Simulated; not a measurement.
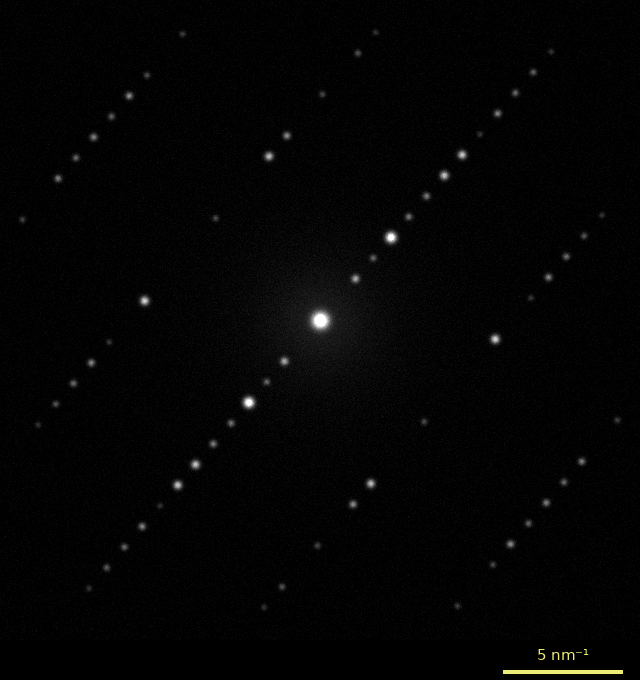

The pattern is a kinematic simulation for 80 kV electrons (no multiple scattering; isotropic B = 0.5 Å²).

Phase: Mo6Rh7, space group R-3m (No. 166), a = 4.981 Å, c = 26.105 Å (hexagonal axes). Structure: the end point of a relaxation (final pressure about 5 GPa) with DFT, PAW plane waves, pbesol; the starting structure was generated, so it need not be a known form of this composition.

```json
{"atom": "Rh", "site": "18h", "symmetry": ".m", "x": "0.8345", "y": "0.6690", "z": "0.2535"}
{"atom": "Mo", "site": "6c", "symmetry": "3m", "x": "0.0000", "y": "0.0000", "z": "0.1646"}
{"atom": "Rh", "site": "3a", "symmetry": "-3m", "x": "0.0000", "y": "0.0000", "z": "0.0000"}
{"atom": "Mo", "site": "6c", "symmetry": "3m", "x": "0.3333", "y": "0.6667", "z": "0.1200"}
{"atom": "Mo", "site": "6c", "symmetry": "3m", "x": "0.3333", "y": "0.6667", "z": "0.0168"}
```

Question: Measure the pattern against the scale bar and name the zone.

Answer: The spots form an oblique net whose two shortest vectors correspond to d = 8.70 Å and 1.63 Å, 86.4° apart. They index as 0 0 3 (itself too weak to see) and 1 -3 1 (weak), so the zone axis is [310] (or an equivalent direction of <310>).

Question: Which reflections of this zone are missing, and why?

Answer: The lattice centring (R) removes all reflections that break −h + k + l = 3n; reflections such as 0 0 3, 1 -3 -2, 1 -3 4 are allowed by the space group alone, but for these atoms absent or too weak to see.

Question: List the strongest reflections.

Answer: Strongest reflections with d > 0.80 Å, one of each family (|F|² from tabulated Gaussian fits of the electron scattering factors, times a small damping for the curvature of the Ewald sphere):

```
     hkl  d (Å)  I (strongest = 100)
  0 0 12  2.175                  100
1 -3 -11  1.344                   28
  0 0 24  1.088                   21
  0 0 21  1.243                   21
 1 -3 10  1.383                   18
   0 0 6  4.351                   10
```

The run behind this (13 atoms in its input) needed 1.8 min on 2 threads of Arm Neoverse V1. The command was `dft run input.yaml --threads 2 --pin off --max-ram 3584MiB --backend cpu --events-out ev --progress --plain --runs-dir out`. The host was shared, so the time is rough. The program was a development build.
